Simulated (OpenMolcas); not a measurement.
# C7H8O (benzyl alcohol), step by step

Aim: the energy (HF/ANO-S-MB), then a single-point energy (CASSCF(4,4)/ANO-S-VDZ), then the energy (CASPT2(4,4)/ANO-S-VDZ) of C7H8O (benzyl alcohol). 

The calculation is run with OpenMolcas 26.06.

### Step 1. The structure to begin with

C7H8O: 16 atoms, total charge 0, spin state singlet. As SMILES, `OCc1ccccc1`. The shape is that of a GFN2-xTB optimisation. This is one conformer, not always the lowest.

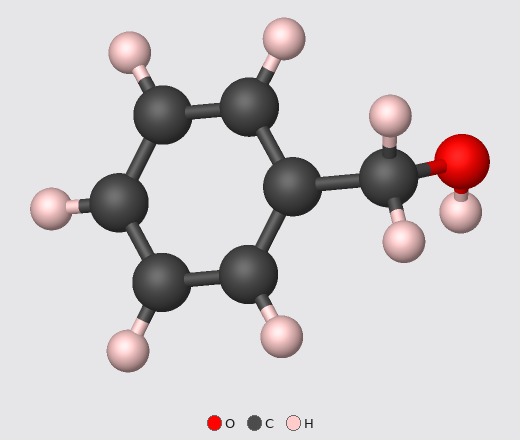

Viewed from a chosen angle; oxygen red, carbon dark grey, hydrogen pink.

### Step 2. The energy at HF/ANO-S-MB (run 1)

Contents of step1.inp:

```
&GATEWAY
 Coord
 16
 angstrom
 O        2.036120      -1.887790       0.541580
 C        1.253240      -0.992110       1.306670
 C        0.315600      -0.181070       0.447840
 C        0.820040       0.813320      -0.381510
 C       -0.024490       1.530390      -1.209260
 C       -1.382940       1.260330      -1.217700
 C       -1.892530       0.268410      -0.397950
 C       -1.046150      -0.451330       0.427920
 H        1.446690      -2.447030       0.023590
 H        0.684670      -1.540530       2.072460
 H        1.974500      -0.340850       1.807900
 H        1.880700       1.016500      -0.375410
 H        0.376810       2.302940      -1.848710
 H       -2.043010       1.821560      -1.862570
 H       -2.950990       0.052470      -0.402370
 H       -1.448260      -1.225200       1.067500
 Basis = ANO-S-MB
 Group = NoSym

&SEWARD

&SCF
 PrOrbitals = 0
```

Run with:

```console
$ export MOLCAS_MEM=1860
$ pymolcas step1.inp > step1.log
```

The log of the run:

```text
--- Start Module: gateway ---
[...]
--- Stop Module: gateway /rc=_RC_ALL_IS_WELL_ ---
--- Start Module: seward ---
[...]
      Basis functions           48
--- Stop Module: seward /rc=_RC_ALL_IS_WELL_ ---
[...]
--- Start Module: scf ---
[...]
       Convergence after  11 Iterations
[...]
::    Total SCF energy                               -343.9128120341
[...]
      Total spin, S                                     0.0000000000
[...]
      Total electronic charge=   58.000000
      Total            charge=   -0.000000
[...]
      Dipole Moment (debye):
      Origin of the operator (angstrom)=    0.0833   -0.0332   -0.0291
                   X= -1.4697E+00               Y= -2.0905E-01               Z= -2.0373E-01           Total=  1.4984E+00
      Quadrupole Moment (debye*angstrom):
[...]
--- Stop Module: scf /rc=_RC_ALL_IS_WELL_ ---
[...]
```

It took 3.9 s on 1 thread of Arm Neoverse V2, shared host; peak memory 0.38 GiB.

### Step 3. A single-point energy at CASSCF(4,4)/ANO-S-VDZ (RICD fitting) (run 2)

Contents of step2.inp:

```
&GATEWAY
  COORD
  16
  angstrom
  O        2.036120      -1.887790       0.541580
  C        1.253240      -0.992110       1.306670
  C        0.315600      -0.181070       0.447840
  C        0.820040       0.813320      -0.381510
  C       -0.024490       1.530390      -1.209260
  C       -1.382940       1.260330      -1.217700
  C       -1.892530       0.268410      -0.397950
  C       -1.046150      -0.451330       0.427920
  H        1.446690      -2.447030       0.023590
  H        0.684670      -1.540530       2.072460
  H        1.974500      -0.340850       1.807900
  H        1.880700       1.016500      -0.375410
  H        0.376810       2.302940      -1.848710
  H       -2.043010       1.821560      -1.862570
  H       -2.950990       0.052470      -0.402370
  H       -1.448260      -1.225200       1.067500
  BASIS = ANO-S-MB
  GROUP = NoSym

&SEWARD

&RASSCF
  FILEORB = $CurrDir/step1.ScfOrb
  SPIN = 1
  NACTEL = 4 0 0
  INACTIVE = 27
  RAS2 = 4
  ORBLISTING = Nothing
>>> COPY $Project.RunFile RUNFIL1
>>> COPY $Project.RasOrb INPORB

&GATEWAY
  COORD
  16
  angstrom
  O        2.036120      -1.887790       0.541580
  C        1.253240      -0.992110       1.306670
  C        0.315600      -0.181070       0.447840
  C        0.820040       0.813320      -0.381510
  C       -0.024490       1.530390      -1.209260
  C       -1.382940       1.260330      -1.217700
  C       -1.892530       0.268410      -0.397950
  C       -1.046150      -0.451330       0.427920
  H        1.446690      -2.447030       0.023590
  H        0.684670      -1.540530       2.072460
  H        1.974500      -0.340850       1.807900
  H        1.880700       1.016500      -0.375410
  H        0.376810       2.302940      -1.848710
  H       -2.043010       1.821560      -1.862570
  H       -2.950990       0.052470      -0.402370
  H       -1.448260      -1.225200       1.067500
  BASIS = ANO-S-VDZ
  GROUP = NoSym
  RICD

&SEWARD
>>> COPY $Project.RunFile RUNFIL2

&EXPBAS

&RASSCF
  FILEORB = $Project.ExpOrb
  SPIN = 1
  NACTEL = 4 0 0
  INACTIVE = 27
  RAS2 = 4
  ORBLISTING = Nothing
```

Run with:

```console
$ export MOLCAS_MEM=1860
$ pymolcas step2.inp > step2.log
```

The log of the run:

```text
--- Start Module: gateway ---
[...]
--- Stop Module: gateway /rc=_RC_ALL_IS_WELL_ ---
[...]
      Basis functions           48
[...]
      Number of active orbitals                  4
[...]
      Spin quantum number                      0.0
[...]
      Active orbitals                            4
[...]
      Number of CSFs                            20
[...]
      Number of root(s) required                 1
[...]
      Convergence after 30 iterations
[...]
      printout of CI-coefficients larger than  0.05 for root  1
      energy=    -343.956882
      conf/sym  1111     Coeff  Weight
             1  2200  -0.96479 0.93082
             6  2020   0.08634 0.00745
             7  20ud   0.07287 0.00531
             8  2002   0.09941 0.00988
             9  ud20  -0.07180 0.00516
            11  ud02   0.07069 0.00500
[...]
      Natural orbitals and occupation numbers for root  1
      sym 1:   1.929752   1.929563   0.069964   0.070721
      ************************************************************************************************************************
      *                                                    Final results                                                     *
[...]
::    RASSCF root number  1 Total energy:   -343.95688187
[...]
      Basis functions           88
[...]
--- Start Module: expbas ---
[...]
--- Stop Module: expbas /rc=_RC_ALL_IS_WELL_ ---
--- Start Module: rasscf ---
[...]
      Convergence after 22 iterations
[...]
      Natural orbitals and occupation numbers for root  1
      sym 1:   1.932536   1.934697   0.065378   0.067388
      ************************************************************************************************************************
      *                                                    Final results                                                     *
[...]
::    RASSCF root number  1 Total energy:   -344.52423502
[...]
      Total electronic charge=   58.000000
      Total            charge=   -0.000000
[...]
      Dipole Moment (debye):
      Origin of the operator (angstrom)=    0.0833   -0.0332   -0.0291
                   X= -2.3315E+00               Y=  5.1160E-01               Z= -8.0921E-02           Total=  2.3883E+00
      Quadrupole Moment (debye*angstrom):
[...]
--- Stop Module: rasscf /rc=_RC_ALL_IS_WELL_ ---
[...]
```

Run time: 9.6 s. Hardware: 1 thread of Arm Neoverse V2, shared host; peak memory 0.38 GiB.

### Step 4. A single-point energy at CASPT2(4,4)/ANO-S-VDZ (RICD fitting, ipea shift 0.25 Eh, pt2 variant SS) (run 3)

Contents of step3.input:

```
>>> EXPORT MOLCAS_PRINT=2

&GATEWAY
 Coord
 16
 angstrom
 O        2.036120      -1.887790       0.541580
 C        1.253240      -0.992110       1.306670
 C        0.315600      -0.181070       0.447840
 C        0.820040       0.813320      -0.381510
 C       -0.024490       1.530390      -1.209260
 C       -1.382940       1.260330      -1.217700
 C       -1.892530       0.268410      -0.397950
 C       -1.046150      -0.451330       0.427920
 H        1.446690      -2.447030       0.023590
 H        0.684670      -1.540530       2.072460
 H        1.974500      -0.340850       1.807900
 H        1.880700       1.016500      -0.375410
 H        0.376810       2.302940      -1.848710
 H       -2.043010       1.821560      -1.862570
 H       -2.950990       0.052470      -0.402370
 H       -1.448260      -1.225200       1.067500
 Basis = ANO-S-VDZ
 Group = NoSym
 RICD

&SEWARD

&RASSCF
 FileOrb = $CurrDir/step2.RasOrb
 Spin = 1
 Nactel = 4 0 0
 Inactive = 27
 Ras2 = 4
 OrbListing = Nothing

&CASPT2
 Imaginary = 0.2
```

Run with:

```console
$ export MOLCAS_MEM=1860
$ pymolcas step3.input > step3.log
```

The log of the run:

```text
--- Start Module: gateway ---
[...]
--- Stop Module: gateway /rc=_RC_ALL_IS_WELL_ ---
[...]
      Basis functions           88
[...]
--- Start Module: rasscf ---
[...]
      Number of active orbitals                  4
[...]
      Spin quantum number                      0.0
[...]
      Active orbitals                            4
[...]
      Number of CSFs                            20
[...]
      Number of root(s) required                 1
[...]
      Convergence after  4 iterations
[...]
      printout of CI-coefficients larger than  0.05 for root  1
      energy=    -344.524235
      conf/sym  1111     Coeff  Weight
             1  2200  -0.96676 0.93462
             6  2020   0.12343 0.01523
             7  20ud   0.05732 0.00329
             8  2002   0.05334 0.00285
             9  ud20  -0.05351 0.00286
            10  udud   0.06786 0.00460
[...]
      Natural orbitals and occupation numbers for root  1
      sym 1:   1.932536   1.934697   0.065378   0.067388
      ************************************************************************************************************************
      *                                                    Final results                                                     *
[...]
::    RASSCF root number  1 Total energy:   -344.52423502
[...]
      Total electronic charge=   58.000000
      Total            charge=   -0.000000
[...]
      Dipole Moment (debye):
      Origin of the operator (angstrom)=    0.0833   -0.0332   -0.0291
                   X= -2.3315E+00               Y=  5.1161E-01               Z= -8.0925E-02           Total=  2.3883E+00
      Quadrupole Moment (debye*angstrom):
[...]
--- Stop Module: rasscf /rc=_RC_ALL_IS_WELL_ ---
[...]
--- Start Module: caspt2 ---
[...]
      E2 (Variational):          -0.6360326707
      Total energy:            -345.1602676954
[...]
      Reference weight:           0.79958
[...]
::    CASPT2 Root  1     Total energy:   -345.16026770
[...]
--- Stop Module: caspt2 /rc=_RC_ALL_IS_WELL_ ---
[...]
```

Run time: 3.9 s. Hardware: 1 thread of Arm Neoverse V2, shared host; peak memory 0.084 GiB.

### Step 5. What came out

```
                                                    quantity          value
                            run 1, HF/ANO-S-MB: total energy  -343.91281 Eh
                           run 1, HF/ANO-S-MB: dipole moment         1.50 D
                             run 1, HF/ANO-S-MB: HOMO energy      -12.22 eV
                             run 1, HF/ANO-S-MB: LUMO energy        1.43 eV
                           run 1, HF/ANO-S-MB: HOMO–LUMO gap       13.65 eV
                  run 2, CASSCF(4,4)/ANO-S-VDZ: total energy  -344.52424 Eh
run 2, CASSCF(4,4)/ANO-S-VDZ: dipole moment (CASSCF density)         2.39 D
                  run 3, CASPT2(4,4)/ANO-S-VDZ: total energy  -345.16027 Eh
run 3, CASPT2(4,4)/ANO-S-VDZ: dipole moment (CASSCF density)         2.39 D
```

In words: Mulliken charges (run 1, HF/ANO-S-MB) run from -0.53 on O1 to +0.37 on H9; they depend strongly on the basis. Mulliken charges (run 2, CASSCF(4,4)/ANO-S-VDZ) run from -0.58 on O1 to +0.36 on H9; they depend strongly on the basis.
